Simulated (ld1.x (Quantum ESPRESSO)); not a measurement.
# An ultrasoft potential for tellurium, from input to tests

Do these settings give a usable potential? It is generated, then checked for transferability, scattering, ghosts and hardness.

Program: ld1.x (Quantum ESPRESSO) 7.5. Reference atom: PBE, scalar-relativistic, spherical and spin-unpolarised. All values are calculated.

**1. Starting point**

Typed settings, in words:

| Item | Value |
| --- | --- |
| element | tellurium (Te, Z = 52) |
| type | ultrasoft |
| frozen core | [Kr] 4d10 |
| valence charge | 6 |
| reference configuration | 5s2 5p4 |
| partial waves | 5s (bound): rcut 1.60, rcutus 2.15 bohr; 5s channel at 3.85 Ry: rcut 1.60, rcutus 2.15 bohr; 5p (bound): rcut 1.70, rcutus 1.85 bohr; 5p channel at 4.1 Ry: rcut 1.70, rcutus 1.85 bohr |
| local potential | all-electron potential smoothed inside 1.45 bohr (lloc = -1) |
| core correction | Bessel-smoothed model core inside 1.85 bohr |
| augmentation charge | built from norm-conserving waves at rcut, not smoothed further |

The nodes and maxima of the atom's own shells, from an earlier all-electron run, set the scale for the radii.

All-electron outer shells of the reference configuration (PBE, scalar-relativistic, ld1.x):

```
shell  level (eV)  outermost node (bohr)  outermost maximum (bohr)
   4p     -114.41                   0.38                      0.74
   4d      -41.65                   0.36                      0.81
   5s      -15.11                   0.91                      1.80
   5p       -5.95                   1.00                      2.17
```

**2. Generation**

File Te.in:

```
 &input
   title='Te', zed=52., rel=1, dft='PBE', iswitch=3,
   config='[Kr] 4d10 5s2 5p4',
   nld=2, rlderiv=2.35, eminld=-3.0, emaxld=5.0, deld=0.02
 /
 &inputp
   pseudotype=3, tm=.true., lloc=-1, rcloc=1.45,
   nlcc=.true., new_core_ps=.true., rcore=1.85,
   file_pseudopw='Te.UPF', file_wfcaegen='ae.wfc', file_wfcncgen='nc.wfc', file_beta='beta', file_chi='chi', file_wfcusgen='us.wfc'
 /
4
5S  1  0   2.00   0.00  1.60  2.15  0.0
5S  1  0   0.00   3.85  1.60  2.15  0.0
5P  2  1   4.00   0.00  1.70  1.85  0.0
5P  2  1   0.00   4.10  1.70  1.85  0.0
 &test
   configts(1)='5s2 5p4'
 /
```

On the command line:

```console
$ ld1.x < Te.in > Te.out
```

The output, Te.out (without the banner and most projector matrices):

```text
     Program LD1 v.7.5
     --------------------------- All-electron run ----------------------------

     Te
     scalar relativistic calculation

     atomic number is 52.00
     dft =PBE   lsd =0 sic =0 latt =0  beta=0.20 tr2=1.0E-14
     Exchange-correlation= PBE
                           (   1   4   3   4   0   0   0)
     mesh =1245 r(mesh) =  99.36066 a.u. xmin = -7.00 dx = 0.01250
     1 Ry =  13.60569312 eV, c = 137.03599908

     n l     nl                  e(Ry)          e(Ha)          e(eV)
     1 0     1S 1( 2.00)     -2324.7109     -1162.3555    -31629.3034
     2 0     2S 1( 2.00)      -356.4935      -178.2468     -4850.3414
     2 1     2P 1( 6.00)      -320.0125      -160.0062     -4353.9918
     3 0     3S 1( 2.00)       -70.9437       -35.4718      -965.2379
     3 1     3P 1( 6.00)       -59.0864       -29.5432      -803.9118
     4 0     4S 1( 2.00)       -12.0823        -6.0411      -164.3877
     4 1     4P 1( 6.00)        -8.4089        -4.2045      -114.4091
     3 2     3D 1(10.00)       -41.1631       -20.5816      -560.0531
     4 2     4D 1(10.00)        -3.0615        -1.5307       -41.6533
     5 0     5S 1( 2.00)        -1.1104        -0.5552       -15.1083
     5 1     5P 1( 4.00)        -0.4375        -0.2188        -5.9531

     final scf error:  2.9E-15 reached in  25 iterations

     Etot =  -13588.969734 Ry,   -6794.484867 Ha, -184887.352059 eV

     Ekin =   14238.138353 Ry,    7119.069177 Ha,  193719.741078 eV
     Encl =  -32872.472217 Ry,  -16436.236108 Ha, -447252.769178 eV
     Eh   =    5396.402958 Ry,    2698.201479 Ha,   73421.802621 eV
     Exc  =    -351.038829 Ry,    -175.519414 Ha,   -4776.126579 eV

     normalization and overlap integrals

     s(1S/1S) =  1.000000  <r> =   0.0278  <r2> =    0.0010  r(max) =   0.0178
     s(2S/2S) =  1.000000  <r> =   0.1198  <r2> =    0.0169  r(max) =   0.1014
     s(2P/2P) =  1.000000  <r> =   0.1048  <r2> =    0.0134  r(max) =   0.0810
     s(3S/3S) =  1.000000  <r> =   0.3221  <r2> =    0.1186  r(max) =   0.2934
     s(3P/3P) =  1.000000  <r> =   0.3202  <r2> =    0.1189  r(max) =   0.2861
     s(4S/4S) =  1.000000  <r> =   0.7646  <r2> =    0.6608  r(max) =   0.7038
     s(4P/4P) =  1.000000  <r> =   0.8211  <r2> =    0.7688  r(max) =   0.7399
     s(3D/3D) =  1.000000  <r> =   0.2968  <r2> =    0.1043  r(max) =   0.2372
     s(4D/4D) =  1.000000  <r> =   0.9718  <r2> =    1.1108  r(max) =   0.8076
     s(5S/5S) =  1.000000  <r> =   2.0856  <r2> =    4.9430  r(max) =   1.7972
     s(5P/5P) =  1.000000  <r> =   2.6718  <r2> =    8.2888  r(max) =   2.1679

     ------------------------ End of All-electron run ------------------------

     --------------------- Generating US pseudopotential ---------------------

      Generating local potential from pseudized AE potential:
      Matching radius rcloc =   1.4500

      Local pseudo, rcloc= 1.453 Estimated cut-off energy=    11.86 Ry

      Computing core charge for nlcc:

       r > 1.87 : true rho core
      Core charge pseudized with two Bessel functions
      Integrated core pseudo-charge :   7.78

      Wfc   5S  rcut= 1.606  Using Troullier-Martins method
      Wfc-us  5S rcutus= 2.168  Estimated cut-off energy=    10.18 Ry

      Wfc   5S  rcut= 1.606  Using Troullier-Martins method
      Wfc-us  5S rcutus= 2.168  Estimated cut-off energy=    22.03 Ry

      Wfc   5P  rcut= 1.688  Using Troullier-Martins method
      Wfc-us  5P rcutus= 1.866  Estimated cut-off energy=    20.70 Ry

      Wfc   5P  rcut= 1.688  Using Troullier-Martins method
      Wfc-us  5P rcutus= 1.866  Estimated cut-off energy=    29.28 Ry

     ------------------- End of pseudopotential generation -------------------

     [... the all-electron block is printed once more ...]


     Computing logarithmic derivative in   2.35144
     Computing logarithmic derivative in   2.35144
     Computing the partial wave expansion
     R is outside the sphere for l=    0 j= 0.00
     R is outside the sphere for l=    0 j= 0.00
     R is outside the sphere for l=    1 j= 0.00
     R is outside the sphere for l=    1 j= 0.00

     ---------------------- Testing the pseudopotential ----------------------

     Te
     scalar relativistic calculation

     atomic number is 52.00   valence charge is  6.00
     dft =PBE   lsd =0 sic =0 latt =0  beta=0.20 tr2=1.0E-14
     mesh =1245 r(mesh) =  99.36066 xmin = -7.00 dx = 0.01250

     n l     nl             e AE (Ry)        e PS (Ry)    De AE-PS (Ry)
     1 0     5S   1( 2.00)       -1.11044       -1.11044        0.00000
     2 1     5P   1( 4.00)       -0.43754       -0.43755        0.00000

     eps = 1.6E-15  iter =  3

     Etot =  -13588.969734 Ry,   -6794.484867 Ha, -184887.352059 eV
     Etotps =   -26.655288 Ry,     -13.327644 Ha,    -362.663671 eV

     Ekin =       4.816090 Ry,       2.408045 Ha,      65.526242 eV
     Encl =     -34.624660 Ry,     -17.312330 Ha,    -471.092497 eV
     Ehrt =      13.137781 Ry,       6.568890 Ha,     178.748612 eV
     Ecxc =     -14.574071 Ry,      -7.287035 Ha,    -198.290334 eV
     (Ecc =     -10.294598 Ry,      -5.147299 Ha,    -140.065137 eV)
     Epseu=       4.589572 Ry,       2.294786 Ha,      62.444305 eV

     ---------------------- End of pseudopotential test ----------------------
```

It took 1.1 s on 1 thread of Neoverse-V2, shared host. (Generation and the later configuration tests together.)

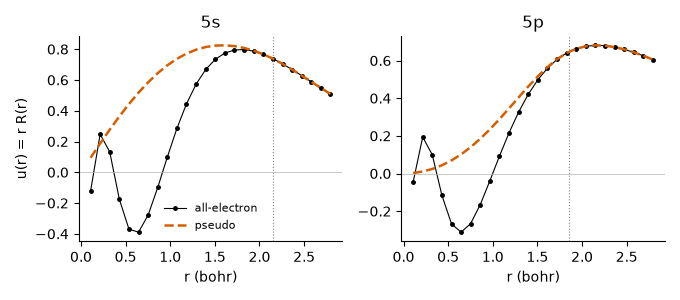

Bound waves of the atom and their pseudo partners (5s, 5p), with the matching radii dotted. The curves join 26 sampled radii, too few to resolve the innermost nodes.

**3. Testing the new file in other configurations**

File Te.test.in:

```
 &input
   title='Te', zed=52., rel=1, dft='PBE', iswitch=2,
   config='[Kr] 4d10 5s2 5p4'
 /
 &test
   file_pseudo='Te.UPF', nconf=8,
   configts(1)='5s2 5p4',
   configts(2)='5s2 5p3',
   configts(3)='5s2 5p2',
   configts(4)='5s2 5p1',
   configts(5)='5s1 5p4',
   configts(6)='5s1 5p5',
   configts(7)='5s2 5p0',
   configts(8)='5s0 5p6'
 /
```

On the command line:

```console
$ ld1.x < Te.test.in > Te.test.out
```

Te.test.out, the pseudopotential blocks:

```text
     ---------------------- Testing the pseudopotential ----------------------

     Te
     scalar relativistic calculation

     atomic number is 52.00   valence charge is  6.00
     dft =PBE   lsd =0 sic =0 latt =0  beta=0.20 tr2=1.0E-14
     mesh =1245 r(mesh) =  99.36066 xmin = -7.00 dx = 0.01250

     n l     nl             e AE (Ry)        e PS (Ry)    De AE-PS (Ry)
     1 0     5S   1( 2.00)       -1.11044       -1.11044        0.00000
     2 1     5P   1( 4.00)       -0.43754       -0.43755        0.00000

     eps = 1.6E-15  iter =  3

     Etot =  -13588.969734 Ry,   -6794.484867 Ha, -184887.352059 eV
     Etotps =   -26.655288 Ry,     -13.327644 Ha,    -362.663671 eV

     Ekin =       4.816090 Ry,       2.408045 Ha,      65.526242 eV
     Encl =     -34.624660 Ry,     -17.312330 Ha,    -471.092497 eV
     Ehrt =      13.137781 Ry,       6.568890 Ha,     178.748612 eV
     Ecxc =     -14.574071 Ry,      -7.287035 Ha,    -198.290334 eV
     (Ecc =     -10.294598 Ry,      -5.147299 Ha,    -140.065137 eV)
     Epseu=       4.589572 Ry,       2.294786 Ha,      62.444305 eV

     ---------------------- End of pseudopotential test ----------------------

     ---------------------- Testing the pseudopotential ----------------------

     Te
     [...]
     n l     nl             e AE (Ry)        e PS (Ry)    De AE-PS (Ry)
     1 0     5S   1( 2.00)       -1.72300       -1.72411        0.00111
     2 1     5P   1( 3.00)       -1.00564       -1.00622        0.00058

     eps = 1.7E-15  iter =  6

     Etot =  -13588.254684 Ry,   -6794.127342 Ha, -184877.623306 eV
     Etotps =   -25.939853 Ry,     -12.969927 Ha,    -352.929680 eV
     dEtot_ae =       0.715050 Ry
     dEtot_ps =       0.715435 Ry,   Delta E=      -0.000385 Ry

     [...]
     ---------------------- End of pseudopotential test ----------------------

     ---------------------- Testing the pseudopotential ----------------------

     Te
     [...]
     n l     nl             e AE (Ry)        e PS (Ry)    De AE-PS (Ry)
     1 0     5S   1( 2.00)       -2.40445       -2.40866        0.00421
     2 1     5P   1( 2.00)       -1.63930       -1.64196        0.00267

     eps = 8.0E-15  iter = 15

     Etot =  -13586.937253 Ry,   -6793.468626 Ha, -184859.698745 eV
     Etotps =   -24.620627 Ry,     -12.310313 Ha,    -334.980694 eV
     dEtot_ae =       2.032481 Ry
     dEtot_ps =       2.034661 Ry,   Delta E=      -0.002180 Ry

     [...]
     ---------------------- End of pseudopotential test ----------------------

     ---------------------- Testing the pseudopotential ----------------------

     Te
     [...]
     n l     nl             e AE (Ry)        e PS (Ry)    De AE-PS (Ry)
     1 0     5S   1( 2.00)       -3.13782       -3.14823        0.01041  !
     2 1     5P   1( 1.00)       -2.32305       -2.33047        0.00742  !

     eps = 1.0E-15  iter =  9

     Etot =  -13584.960316 Ry,   -6792.480158 Ha, -184832.801151 eV
     Etotps =   -22.638394 Ry,     -11.319197 Ha,    -308.011045 eV
     dEtot_ae =       4.009418 Ry
     dEtot_ps =       4.016894 Ry,   Delta E=      -0.007476 Ry

     [...]
     ---------------------- End of pseudopotential test ----------------------

     ---------------------- Testing the pseudopotential ----------------------

     Te
     [...]
     n l     nl             e AE (Ry)        e PS (Ry)    De AE-PS (Ry)
     1 0     5S   1( 1.00)       -1.78038       -1.78342        0.00304
     2 1     5P   1( 4.00)       -1.05093       -1.05229        0.00136

     eps = 6.2E-15  iter = 11

     Etot =  -13587.531278 Ry,   -6793.765639 Ha, -184867.780870 eV
     Etotps =   -25.215278 Ry,     -12.607639 Ha,    -343.071331 eV
     dEtot_ae =       1.438456 Ry
     dEtot_ps =       1.440010 Ry,   Delta E=      -0.001555 Ry

     [...]
     ---------------------- End of pseudopotential test ----------------------

     ---------------------- Testing the pseudopotential ----------------------

     Te
     [...]
     n l     nl             e AE (Ry)        e PS (Ry)    De AE-PS (Ry)
     1 0     5S   1( 1.00)       -1.16552       -1.16697        0.00144
     2 1     5P   1( 5.00)       -0.47804       -0.47836        0.00032

     eps = 7.3E-15  iter = 15

     Etot =  -13588.289507 Ry,   -6794.144754 Ha, -184878.097105 eV
     Etotps =   -25.974439 Ry,     -12.987219 Ha,    -353.400245 eV
     dEtot_ae =       0.680227 Ry
     dEtot_ps =       0.680849 Ry,   Delta E=      -0.000623 Ry

     [...]
     ---------------------- End of pseudopotential test ----------------------

     ---------------------- Testing the pseudopotential ----------------------

     Te
     [...]
     n l     nl             e AE (Ry)        e PS (Ry)    De AE-PS (Ry)
     1 0     5S   1( 2.00)       -3.91293       -3.93368        0.02075  !
     2 1     5P   1( 0.00)       -3.04765       -3.06362        0.01597  !

     eps = 2.6E-16  iter = 12

     Etot =  -13582.278844 Ry,   -6791.139422 Ha, -184796.317860 eV
     Etotps =   -19.944855 Ry,      -9.972427 Ha,    -271.363576 eV
     dEtot_ae =       6.690890 Ry
     dEtot_ps =       6.710433 Ry,   Delta E=      -0.019543 Ry

     [...]
     ---------------------- End of pseudopotential test ----------------------

     ---------------------- Testing the pseudopotential ----------------------

     Te
     [...]
     n l     nl             e AE (Ry)        e PS (Ry)    De AE-PS (Ry)
     1 0     5S   1( 0.00)       -1.21726       -1.22017        0.00291
     2 1     5P   1( 6.00)       -0.51619       -0.51687        0.00069

     eps = 8.1E-15  iter =  7

     Etot =  -13587.595200 Ry,   -6793.797600 Ha, -184868.650577 eV
     Etotps =   -25.278410 Ry,     -12.639205 Ha,    -343.930291 eV
     dEtot_ae =       1.374534 Ry
     dEtot_ps =       1.376878 Ry,   Delta E=      -0.002344 Ry

     [...]
     ---------------------- End of pseudopotential test ----------------------
```

Excitation and ionisation energies from 5s2 5p4, with the error of the potential.

```tsv
valence configuration	charge	ΔE all-electron (eV)	error AE − PS (meV)
5s2 5p3	+1	9.729	-5.2
5s2 5p2	+2	27.653	-30
5s2 5p1	+3	54.551	-102
5s1 5p4	+1	19.571	-21
5s1 5p5	0	9.255	-8.5
5s2 5p0	+4	91.034	-266
5s0 5p6	0	18.701	-32
```

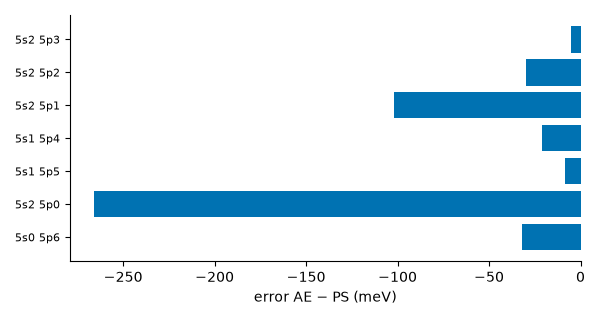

Error of the potential in each test configuration.

**4. Logarithmic derivatives**

Taken from the files of the generation run. The phase is arctan(r·u′/u) with u = r·R, unwrapped, with energies in Ry. A pole is an energy at which the radial function vanishes at the test radius. The pseudo phase is shifted by a multiple of π to meet the all-electron one at the reference energy. Levels narrower than the energy grid can be missing from the poles. The last column is the largest difference on the grid between −1 and +1 Ry.

| channel | radius (bohr) | reference (Ry) | poles AE | poles PS | window around the reference with phases within 0.05 rad (Ry) | largest difference near zero (rad) |
| --- | --- | --- | --- | --- | --- | --- |
| s | 2.35 | -1.11 | 0.59 | 0.58 | the whole range | 0.001 |
| p | 2.35 | -0.44 | 2.11 | 2.09 | the whole range | 0.002 |

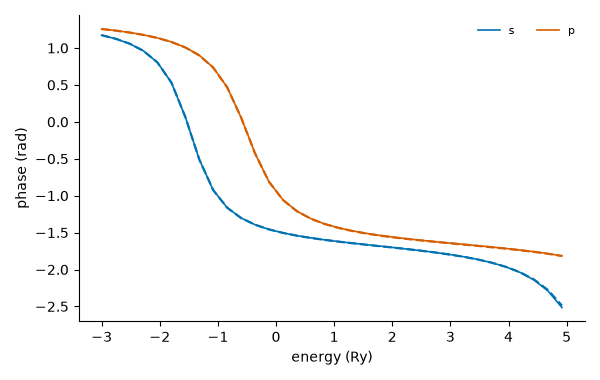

Phases by channel: all-electron solid, pseudo dashed.

**5. Cutoff and ghost test in a Bessel basis**

A separate test, outside the generator: the pseudo-atom's Hamiltonian at the reference potential is diagonalised in spherical Bessel functions j_l(qr) that vanish at 20 bohr, with q² up to the cutoff.

All-electron valence levels (Ry): 5s -1.1104, 5p -0.4375. The lowest levels of each channel (Ry) by cutoff; the last column sums, over occupied levels, occupation times the distance from the level at 400 Ry. A positive value at high cutoff is not a bound level.

| cutoff (Ry) | s #1 | s #2 | p #1 | d #1 | f #1 | Σ f·Δε (mRy) |
| --- | --- | --- | --- | --- | --- | --- |
| 8 | -1.1105 | -0.0367 | -0.4276 | -0.0813 | 0.1128 | 44.8 |
| 12 | -1.1106 | -0.0371 | -0.4339 | -0.2726 | 0.1128 | 19.9 |
| 15 | -1.1106 | -0.0378 | -0.4371 | -0.3804 | 0.1128 | 7.1 |
| 18 | -2.2972 | -1.1105 | -0.4380 | -0.5346 | 0.1128 | 3.3 |
| 30 | -6.8540 | -1.1105 | -0.4386 | -0.7775 | 0.1128 | 1.2 |
| 40 | -8.0045 | -1.1105 | -0.4386 | -0.8544 | 0.1128 | 0.8 |
| 50 | -8.2254 | -1.1105 | -0.4388 | -0.8727 | 0.1128 | 0.2 |
| 400 | -8.2981 | -1.1105 | -0.4388 | -0.8784 | 0.1128 | 0.0 |

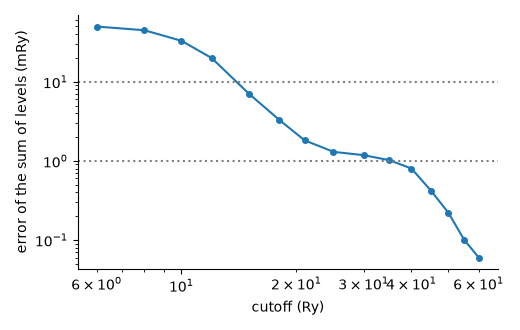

Occupation-weighted error of the valence levels against the cutoff; the dotted lines mark 10 and 1 mRy.

The sum stays within 10 mRy from 15 Ry and within 1 mRy from 40 Ry. The sum leaves out empty levels, which can need more. Ghost test: ghost states, bound below the all-electron valence or empty levels of the same l: s at -112.9 eV, d at -12.0 eV.

**6. What came out**

| quantity | value |
| --- | --- |
| cutoffs for 10 and 1 mRy, occupied levels | 15 Ry and 40 Ry |
| bound ghosts | s at -112.90 eV, d at -11.95 eV |
| largest test error (AE − PS) | -266 meV, for 5s2 5p0 |
| largest phase difference near zero energy, channels read | 0.002 rad |
| lowest eigenvalue of the overlap (Bessel basis) | 0.204 (p) |

**Reading.** It has a bound ghost (s, d), a state that the atom doesn't have, and that rules the file out. The worst unpolarised test, 5s2 5p0, is off by 266 meV on 91.0 eV; by total energies transferability rates as fair for so large an energy. That test lies far up in energy; among those under 40 eV, nearer to bonding, the largest error is 32 meV. The potential is soft on the atom at that tolerance: the looser tolerance needs 15 Ry. The tighter tolerance needs 40 Ry, and converged work needs a cutoff nearer that. The slowest occupied level is 5p: taken alone it needs 18 Ry to come within 1 mRy, against 6 Ry or less for 5s. Near zero energy the phases of the channels with partial waves agree within 0.002 rad.
